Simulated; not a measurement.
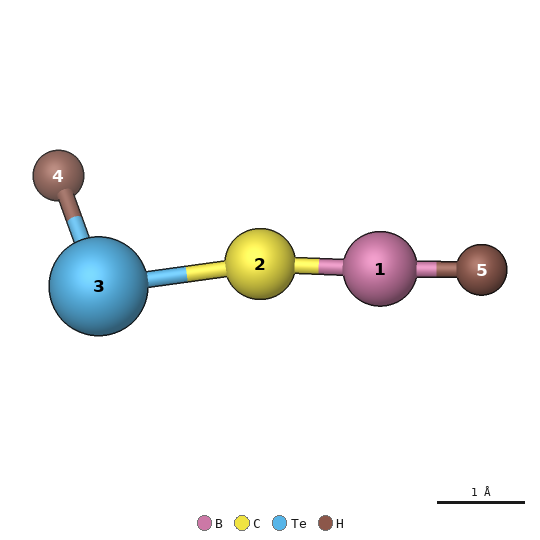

The view is orthographic, and the bar gives the scale. The species has charge +1 and is a spin singlet. Computed geometry: PBE0-D4/def2-TZVP optimisation. No frequency run is at hand to confirm it as a minimum.

Reconstruct the coordinates (Å) as seen: x to the right, y up, z towards the viewer, origin at the mean of the atomic positions.

```xyz
5
CH2BTe
B    1.43  -0.18   0.21
C    0.05  -0.13   0.10
Te  -1.81  -0.38   0.20
H   -2.28   0.89  -0.79
H    2.60  -0.20   0.27
```

Run time: the PBE0-D4/def2-TZVP run behind this (5 atoms in its input) needed 21 s of wall time on 2 threads of Intel Xeon Platinum 8259CL. The host was shared with other jobs. The program was a development build.
